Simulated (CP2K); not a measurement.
# PM3 run of SiN2H5 (SMILES N[SiH]N)

What is the vertical ionisation energy of SiN2H5 at PM3? 

The results are computed with CP2K 2026.2.

1 further run of the same task is left out (set aside as unsound or not needed).

**1. The system as given**

SiN2H5 has 8 atoms, charge 0, and is taken as a doublet. As SMILES, `N[SiH]N`. Geometry: relaxed at PBE0-D4/def2-TZVP. This is one conformer, not always the lowest.

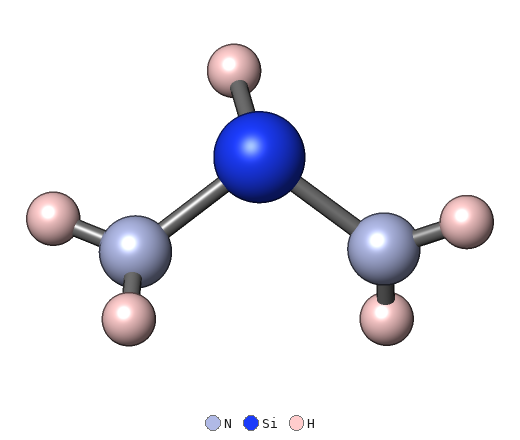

Viewed from a chosen angle; nitrogen light blue, silicon blue, hydrogen pink.

**2. The energy at PM3**

File molecule.inp:

```
&GLOBAL
  PROJECT_NAME molecule
  RUN_TYPE ENERGY
  PRINT_LEVEL MEDIUM
&END

&FORCE_EVAL
  METHOD Quickstep
  &DFT
    CHARGE 0
    MULTIPLICITY 2
    LSD T
    &QS
      METHOD PM3
      EPS_DEFAULT 1.0E-10
      &SE
        &COULOMB
          CUTOFF [angstrom] 50
          RC_RANGE [angstrom] 0
        &END
        &EXCHANGE
          CUTOFF [angstrom] 50
          RC_RANGE [angstrom] 0
        &END
      &END
    &END
    &POISSON
      PERIODIC NONE
      POISSON_SOLVER ANALYTIC
    &END
    &SCF
      SCF_GUESS ATOMIC
      EPS_SCF 1.0E-07
      MAX_SCF 50
      &OT ON
        MINIMIZER DIIS
        PRECONDITIONER FULL_SINGLE_INVERSE
      &END
      &OUTER_SCF
        EPS_SCF 1.0E-07
        MAX_SCF 10
      &END
    &END
    &PRINT
      &MOMENTS
        PERIODIC F
        REFERENCE COM
        MAX_MOMENT 1
      &END
      &MO_CUBES
        NLUMO 3
        NHOMO -1
        WRITE_CUBE F
      &END
      &HIRSHFELD OFF
      &END
    &END
  &END
  &SUBSYS
    &CELL
      ABC [angstrom] 15.3 15.1 14.6
      PERIODIC NONE
    &END
    &COORD
      N      6.797500     8.392050     6.622550
      Si     8.352200     8.349850     7.340150
      N      8.614000     6.717350     7.815950
      H      6.006600     7.914450     7.026250
      H      6.527900     9.119350     5.984050
      H      8.540900     9.124050     8.615950
      H      8.555300     5.975950     7.135650
      H      9.293400     6.509450     8.530350
    &END
  &END
&END
```

The run is started by

```sh
$ OMP_NUM_THREADS=1 cp2k.psmp molecule.inp > molecule.out
```

Log:

```text
CP2K| version string:                                       CP2K version 2026.2
[...]
 GLOBAL| Method name                                                        CP2K
[...]
 GLOBAL| Run type                                                         ENERGY
[...]
                             - Atoms:                                          8
[...]
                             - Spherical basis functions:                     17
[...]
 Number of electrons:                                                         10
[...]
     1 OT DIIS     0.80E-01    0.0     0.18618221       -14.3089521209 -1.43E+01
[...]
    42 OT DIIS     0.80E-01    0.0     0.00000010       -17.4320791522 -7.53E-13
  *** SCF run converged in    42 steps ***
  Core-core repulsion energy [eV]:                            839.93745224626502
  Core Hamiltonian energy [eV]:                              -729.11161603950325
  Two-electron integral energy [eV]:                        -1170.35366686999282
  Electronic energy [eV]:                                   -1314.28844947449966
  Total energy [eV]:                                         -474.35099722823469
  Atomic reference energy [eV]:                               474.17967356809982
  Heat of formation [kcal/mol]:                                -3.95081777229857
[...]
 SE_DIPOLE| Moment [Debye]          0.27654251       0.85135145      -0.15754624
 SE_DIPOLE| Derivative [a.u.]       0.00000000       0.00000000       0.00000000
 *** WARNING in qs_scf_post_se.F:140 :: Printing of MO cube files not ***
 *** implemented for Semi-Empirical method.                           ***
 ENERGY| Total FORCE_EVAL ( QS ) energy [hartree]            -17.432079152194415
[...]
```

Run time: 2.9 s. Hardware: 1 thread of Intel Xeon at 2.70GHz, shared host; peak memory 0.18 GiB.

**3. The singlet cation**

File run.inp:

```
&GLOBAL
  PROJECT_NAME run
  RUN_TYPE ENERGY
  PRINT_LEVEL MEDIUM
&END GLOBAL

&FORCE_EVAL
  METHOD QS
  &DFT
    CHARGE 1
    MULTIPLICITY 1
    &QS
      METHOD PM3
      EPS_DEFAULT 1.0E-10
      &SE
        &COULOMB
          CUTOFF [angstrom] 50
          RC_RANGE [angstrom] 0
        &END COULOMB
        &EXCHANGE
          CUTOFF [angstrom] 50
          RC_RANGE [angstrom] 0
        &END EXCHANGE
      &END SE
    &END QS
    &POISSON
      PERIODIC NONE
      POISSON_SOLVER ANALYTIC
    &END POISSON
    # self-consistent field
    &SCF
      SCF_GUESS ATOMIC
      EPS_SCF 1.0E-07
      MAX_SCF 50
      &OT ON
        MINIMIZER DIIS
        PRECONDITIONER FULL_SINGLE_INVERSE
      &END OT
      &OUTER_SCF
        EPS_SCF 1.0E-07
        MAX_SCF 10
      &END OUTER_SCF
    &END SCF
    # extra output
    &PRINT
      &MOMENTS
        PERIODIC F
        REFERENCE COM
        MAX_MOMENT 1
      &END MOMENTS
      &MO_CUBES
        NLUMO 3
        NHOMO -1
        WRITE_CUBE F
      &END MO_CUBES
      &HIRSHFELD OFF
      &END HIRSHFELD
    &END PRINT
  &END DFT
  &SUBSYS
    # box in angstrom
    &CELL
      ABC [angstrom] 15.3 15.1 14.6
      PERIODIC NONE
    &END CELL
    &COORD
      N      6.797500     8.392050     6.622550
      Si     8.352200     8.349850     7.340150
      N      8.614000     6.717350     7.815950
      H      6.006600     7.914450     7.026250
      H      6.527900     9.119350     5.984050
      H      8.540900     9.124050     8.615950
      H      8.555300     5.975950     7.135650
      H      9.293400     6.509450     8.530350
    &END COORD
  &END SUBSYS
&END FORCE_EVAL
```

The run is started by

```sh
$ OMP_NUM_THREADS=1 cp2k.psmp -i run.inp > run.out 2>&1
```

Log:

```text
CP2K| version string:                                       CP2K version 2026.2
[...]
 GLOBAL| Method name                                                        CP2K
[...]
 GLOBAL| Run type                                                         ENERGY
[...]
                             - Atoms:                                          8
[...]
                             - Spherical basis functions:                     17
[...]
 Number of electrons:                                                         18
[...]
     1 OT DIIS     0.80E-01    0.0     0.38879984       -14.0448446146 -1.40E+01
[...]
    12 OT DIIS     0.80E-01    0.0     0.00000004       -17.1724795421 -4.65E-13
  *** SCF run converged in    12 steps ***
  Core-core repulsion energy [eV]:                            839.93745224626502
  Core Hamiltonian energy [eV]:                              -706.56175676874909
  Two-electron integral energy [eV]:                        -1201.32525613140638
  Electronic energy [eV]:                                   -1307.22438483445217
  Total energy [eV]:                                         -467.28693258818720
  Atomic reference energy [eV]:                               474.17967356809982
  Heat of formation [kcal/mol]:                               158.95039565377556
[...]
 SE_DIPOLE| Moment [Debye]         -1.72509998      -0.32013588       0.52477615
 SE_DIPOLE| Derivative [a.u.]       0.00000000       0.00000000       0.00000000
 *** WARNING in qs_scf_post_se.F:140 :: Printing of MO cube files not ***
 *** implemented for Semi-Empirical method.                           ***
 ENERGY| Total FORCE_EVAL ( QS ) energy [hartree]            -17.172479542072217
[...]
```

Wall time 1.8 s (1 thread of Intel Xeon at 2.70GHz, shared host); peak memory 0.19 GiB.

**4. Outcome**

At PM3:

```
                                          quantity           value
                      doublet SiN2H5: total energy    -17.43208 Eh
                     doublet SiN2H5: dipole moment          0.91 D
                 doublet SiN2H5: heat of formation   -4.0 kcal/mol
                      singlet cation: total energy    -17.17248 Eh
                 singlet cation: heat of formation  159.0 kcal/mol
vertical ionisation energy (to the singlet cation)        7.064 eV
```

The vertical ionisation energy comes to 7.06 eV (163 kcal/mol). Only the singlet of the ionised species was computed; a triplet could lie lower.
